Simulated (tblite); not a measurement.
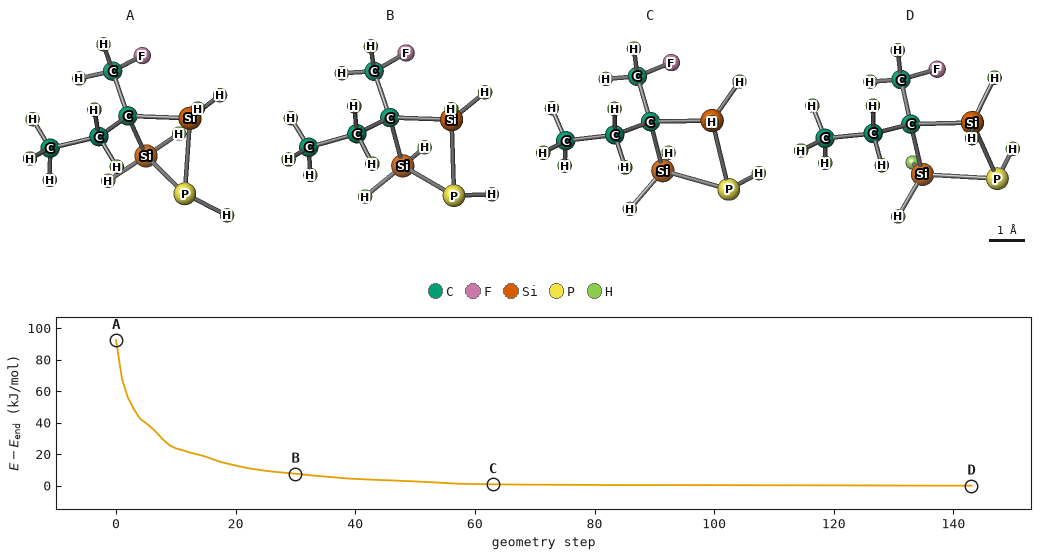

Frames of a relaxation of C4H12FPSi2, marked on the history of the run. A ball-and-stick model, seen at a tilt.

All numbers below come from tblite, GFN2-xTB geometry optimisation, gas phase. 

**Describe the path.**

The energy falls by 92.5 kJ/mol in 143 geometry steps. The largest move after the best rigid fit is that of an H atom, 2.35 Å. Largest moves by element: H 2.35 Å, P 1.29 Å, F 0.59 Å, Si 0.58 Å, C 0.35 Å. Some distances before and after: Si–Si 2.547 → 2.886 Å, C–Si 1.867 → 1.940 Å, C–Si 1.885 → 1.943 Å, H–P 1.438 → 1.381 Å. Among the angles between lasting bonds that change: Si–P–H 116.3° → 95.2°, Si–P–H 114.5° → 95.0°, Si–C–Si 85.5° → 96.0°. Among other motions, torsion angles change about C–Si by about 55°, P–Si by about 50°, P–Si by about 50°. From step 0 to 30: an H atom moves most (0.79 Å), energy −84.9 kJ/mol. From step 30 to 63: an H atom moves most (0.77 Å), energy −6.72 kJ/mol. From step 63 to 143: an H atom moves most (0.80 Å), energy −0.87 kJ/mol.

```
step  E − E(0), kJ/mol
   0              0.00
   1            -24.75
   2            -36.71
   3            -44.09
   4            -49.89
   5            -52.73
   6            -55.86
   7            -59.68
   8            -63.75
   9            -66.97
  10            -68.78
  17            -76.81
  24            -82.50
  31            -85.31
  38            -87.71
  45            -88.99
  52            -90.15
  59            -91.39
  66            -91.75
  73            -91.90
  80            -92.03
  87            -92.09
  94            -92.12
 101            -92.15
 108            -92.19
 115            -92.22
 122            -92.29
 129            -92.39
 136            -92.45
 143            -92.49
```

Cost: a run of the GFN2-xTB geometry optimisation behind this (20 atoms in its input) took 2.4 s of wall time on one thread of Arm Neoverse N1, with a peak memory of 0.18 GiB. The host was shared with other jobs, which can slow a run.
